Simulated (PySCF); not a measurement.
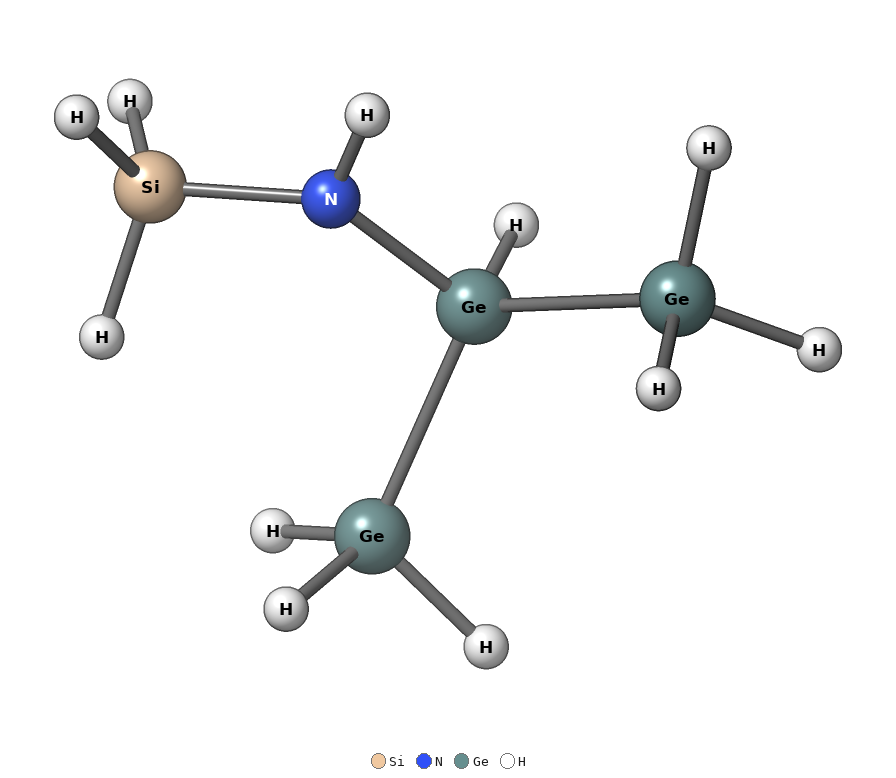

The geometry was computed by an optimisation with GFN2-xTB. No frequency run is at hand to confirm it as a minimum. Method: CAM-B3LYP/def2-SVPD, gas phase (PySCF 2.14.0). Excitations: vertical, linear response.

Computed properties:

The species is Ge₃H₁₁NSi (`[SiH3][NH][GeH]([GeH3])[GeH3]`).
- dipole moment: 0.62 D
- HOMO energy (Kohn–Sham orbital): −8.51 eV
- LUMO energy (Kohn–Sham orbital): 0.25 eV
- HOMO–LUMO gap: 8.76 eV
- mean static polarisability: 132.3 bohr³
- lowest vertical singlet excitation: 5.60 eV
- its oscillator strength: 0.000
- brightest of the 8 lowest singlets: 7.18 eV
- its oscillator strength: 0.35

The geometry is semi-empirical. Around Ge, Si such bond lengths and angles can be off by a tenth of an ångström or more and by several degrees, and values that hang on the shape move with them.

Run time: the TDDFT CAM-B3LYP/def2-SVPD run behind this (16 atoms in its input) needed 1.7 min on one thread of Arm Neoverse V1, with a peak memory of 1.2 GiB. The host was shared with other jobs.
